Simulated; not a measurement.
System: atomic rutherfordium (Rf), configuration [Rn] 5f14 6d2 7s2 (high spin). It is put inside a hard spherical wall of varying radius. The calculation used the in-house radial solver at this level: scalar-relativistic Kohn-Sham, LDA (Slater exchange, Perdew-Wang correlation), spin-polarised, spherical densities, point nucleus. Wanted, and plotted below: the pressure on the wall (left axis) and the energy above the free species (right axis).

The pressure grows from 0.0018 GPa at 12 bohr through 1.2 GPa at 7 bohr to 32000 GPa at 2 bohr, and the energy above the free species from 0.00301 eV through 0.605 eV to 621.2 eV. The pressure is −dE/dV with V = 4πR³/3.

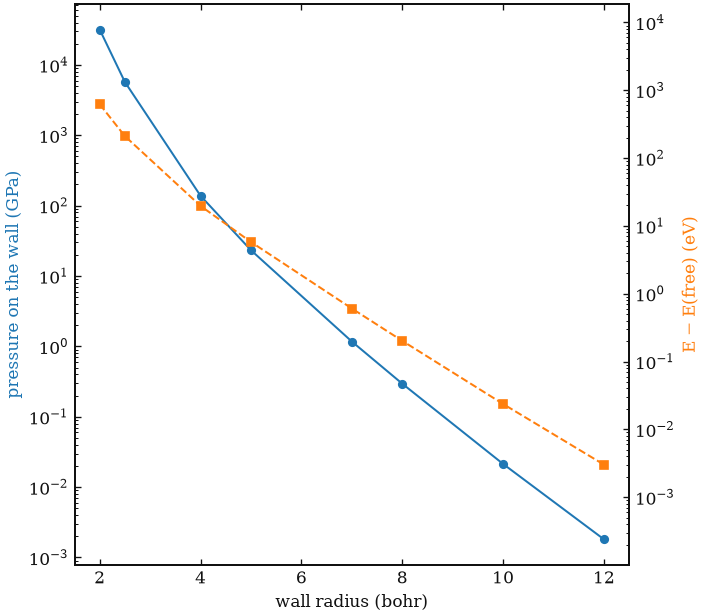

Run times: 10 timed runs behind this took 0.41 to 0.5 s of wall time each (median 0.46 s), on one thread (processor not recorded).
